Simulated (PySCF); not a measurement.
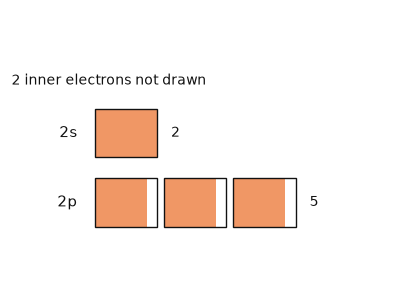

Fig. 1: The outer shells of the nominal configuration: a box for each of the 2l + 1 orbitals, shaded by the share of the shell that is filled, with the electron count at the right.

Atomic calculation, with input and output: Ne⁺

- system: Ne⁺, configuration 1s2 2s2 2p5, multiplicity 2.
- method: unrestricted PBE, aug-cc-pVQZ plus 1 even-tempered diffuse shell per l, non-relativistic, point nucleus (PySCF)

### Input file
```python
from pyscf import gto, scf, dft, mp, cc
import basis_set_exchange as bse
mol = gto.M(atom="Ne 0 0 0", charge=1, spin=1, symmetry="D2h",
            basis=gto.basis.parse(bse.get_basis("aug-cc-pVQZ", elements=["Ne"], fmt="nwchem", augment_diffuse=1)))
mf = dft.UKS(mol, xc="PBE")
mf.irrep_nelec = {'Ag': (2, 2), 'B1u': (1, 1), 'B2u': (1, 1), 'B3u': (1, 0)}
mf.kernel()
```

The script is an equivalent of what the driver set up; the driver started from orbitals of its own, so the log can be shorter than this script's would be, and it computed the properties (radii, ⟨L²⟩, response) afterwards. It held the occupations shell by shell, which the script's counts by irreducible representation don't always enforce.

### Log (extracts)
```
damping factor = 0
level_shift factor = 0
DIIS = <class 'pyscf.scf.diis.CDIIS'>
diis_start_cycle = 1
diis_space = 10
diis_damp = 0
SCF conv_tol = 1e-09
SCF conv_tol_grad = None
number electrons alpha = 5  beta = 4
XC functionals = PBE
    J. P. Perdew, K. Burke, and M. Ernzerhof.,  Phys. Rev. Lett. 77, 3865 (1996)
    J. P. Perdew, K. Burke, and M. Ernzerhof.,  Phys. Rev. Lett. 78, 1396 (1997)
    J. P. Perdew, K. Burke, and M. Ernzerhof.,  Phys. Rev. Lett. 77, 3865 (1996)
    J. P. Perdew, K. Burke, and M. Ernzerhof.,  Phys. Rev. Lett. 78, 1396 (1997)
cycle= 1 E= -128.066231824055  delta_E= -0.00817  |g|= 0.021  |ddm|= 0.245
cycle= 2 E= -128.06628151514  delta_E= -4.97e-05  |g|= 0.0179  |ddm|= 0.0293
cycle= 3 E= -128.066344906278  delta_E= -6.34e-05  |g|= 0.000978  |ddm|= 0.0166
cycle= 4 E= -128.066345007152  delta_E= -1.01e-07  |g|= 0.000107  |ddm|= 0.00071
cycle= 5 E= -128.066345009795  delta_E= -2.64e-09  |g|= 3.67e-06  |ddm|= 9.75e-05
cycle= 6 E= -128.066345009799  delta_E= -4.21e-12  |g|= 3.67e-07  |ddm|= 5.52e-06
converged SCF energy = -128.066345009799  <S^2> = 0.75094381  2S+1 = 2.0009436
```

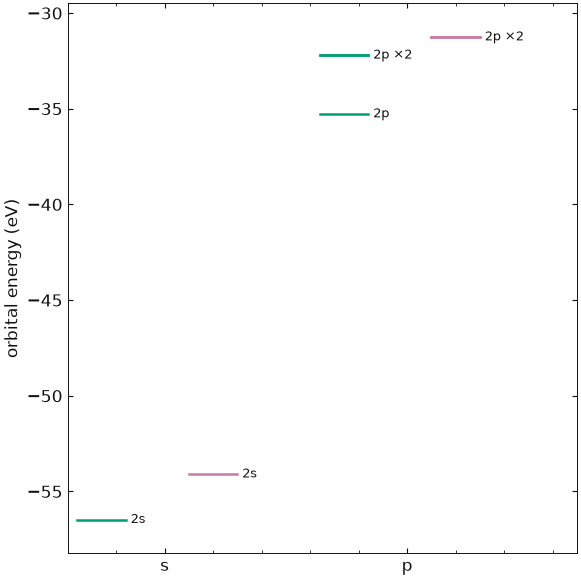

Fig. 2: Orbital energies of the mean field, from the top down to −56.5 eV, by angular momentum, α spin at the left of each column and β at the right; ×n counts the orbitals under one label. The highest filled orbital is 2p β at −31.2 eV, the lowest empty one p β at −30.1 eV.

### Summary

| quantity | value |
| --- | --- |
| outcome | converged |
| total energy | −128.066345 hartree |
| kinetic energy | 127.785087 hartree |
| ⟨S²⟩ | 0.751 |
| ⟨L²⟩ | 2.01 |
| SCF iterations | 6 |
| hardware | 1 CPU thread, shared host |
| CPU time | 0.73 s (integrals apart) |
